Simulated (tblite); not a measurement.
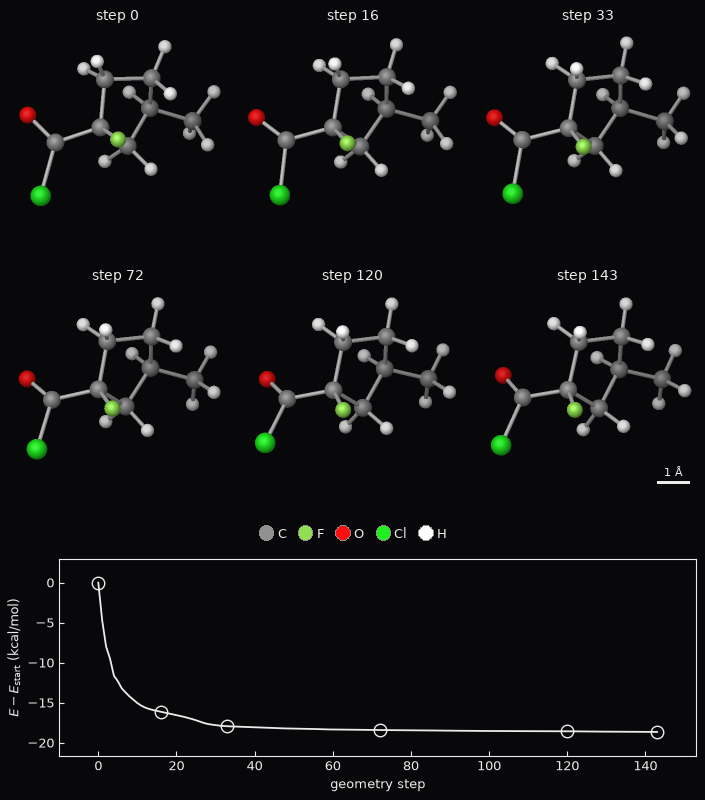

Frames of a relaxation of C7H10ClFO, marked on the history of the run. The picture is a ball-and-stick view, seen at a tilt.

All numbers below come from GFN2-xTB geometry optimisation, gas phase (tblite). 

### Describe the path.

The O atom moves most after the best rigid fit: 0.93 Å. By element the largest moves are O 0.93 Å, H 0.69 Å, F 0.53 Å, Cl 0.46 Å, C 0.39 Å. Some distances before and after: C–C 1.476 → 1.521 Å, C–H 1.130 → 1.087 Å, C–O 1.231 → 1.188 Å, C–F 1.352 → 1.381 Å. Bond angles that change, for instance: C–C–Cl 123.5° → 113.3°, C–C–O 116.8° → 125.5°, C–C–C 98.2° → 105.1°. Groups turn about C–C by about 30°, C–C by about 30°, C–C by about 25°. The energy falls by 18.6 kcal/mol in 143 geometry steps. From step 0 to 16: F and O atoms move most (0.21 Å), energy −16.1 kcal/mol. From step 16 to 33: O and H atoms move most (0.32 Å), energy −1.83 kcal/mol. From step 33 to 72: the Cl atom moves most (0.33 Å), energy −0.47 kcal/mol. From step 72 to 120: the O atom moves most (0.34 Å), energy −0.16 kcal/mol. From step 120 to 143: the Cl atom moves most (0.30 Å), energy −0.08 kcal/mol.

```
step  E − E(0), kcal/mol
   0                0.00
   1               -4.73
   2               -7.99
   3               -9.49
   4              -11.62
   5              -12.31
   6              -13.20
   7              -13.72
   8              -14.21
   9              -14.63
  10              -15.04
  17              -16.21
  24              -17.04
  31              -17.85
  38              -18.04
  45              -18.16
  52              -18.25
  59              -18.33
  66              -18.37
  73              -18.41
  80              -18.45
  87              -18.47
  94              -18.51
 101              -18.53
 108              -18.55
 115              -18.55
 122              -18.57
 129              -18.60
 136              -18.64
 143              -18.64
```

Cost: the GFN2-xTB geometry optimisation behind this (20 atoms in its input) took 1.4 s of wall time on one thread of Arm Neoverse V1, with a peak memory of 0.18 GiB. The host was shared, so the time is rough.
